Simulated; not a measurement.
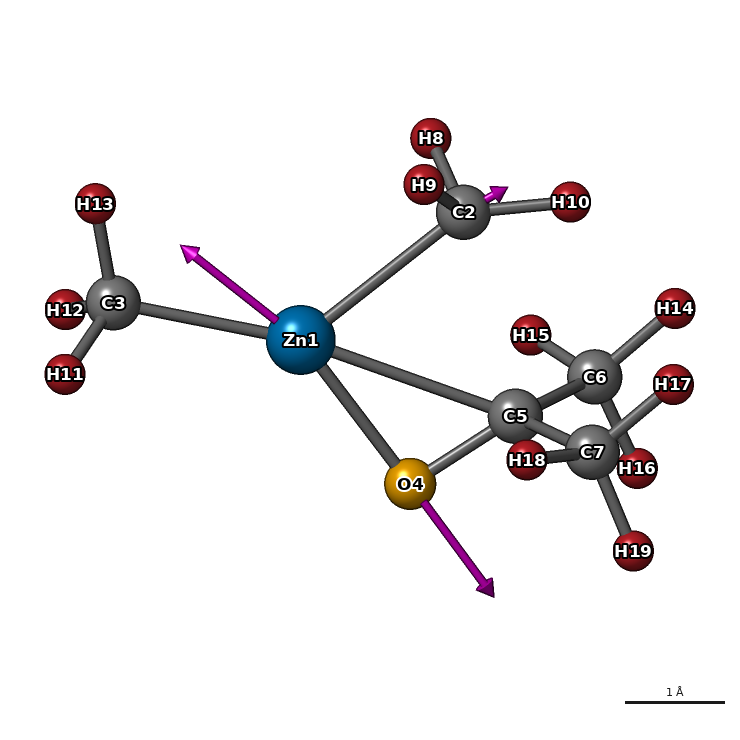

Arrows show the forces on the atoms, 2 Å of arrow for 1 eV/Å; forces under a tenth of the largest aren't drawn. Level of theory: PBE0-D4/def2-SVP.

**Along which bond is the force strongest?**

Zn1–O4, now 1.900 Å: the forces push its atoms apart, so a first step downhill lengthens it.

Time and hardware: the PBE0-D4/def2-SVP run behind this (19 atoms in its input) took 3.9 min on one NVIDIA H100 GPU, with 5 threads of AMD EPYC 7R13. The host and GPU were shared, so the time is rough. The program was a development build.
